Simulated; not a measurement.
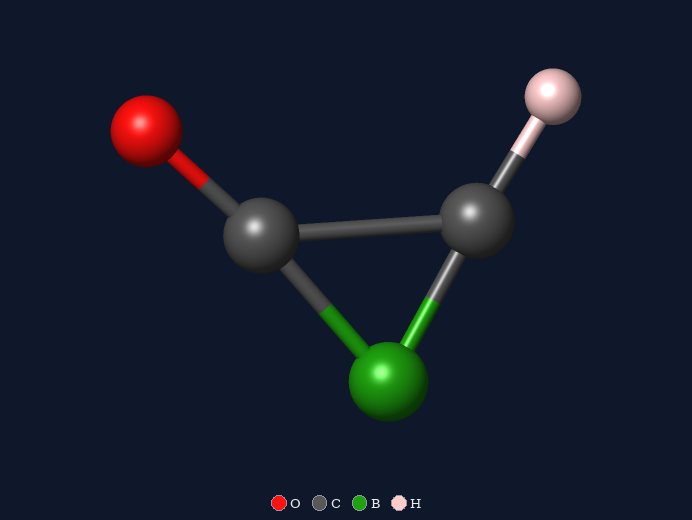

Computed geometry: PBE0-D4/def2-TZVP optimisation. No frequency run is at hand to confirm it as a minimum. Properties computed with RKS PBE0-D4/def2-TZVPP.

Predict the main results.

The species is C2HBO.
- HOMO energy (Kohn–Sham orbital): −7.97 eV
- LUMO energy (Kohn–Sham orbital): −2.80 eV
- HOMO–LUMO gap: 5.17 eV

Timing: the PBE0-D4/def2-TZVPP run behind this (5 atoms in its input) needed 1.3 s of wall time on 2 threads of Arm Neoverse V2. The host was shared, so the time is rough. The program was a development build.
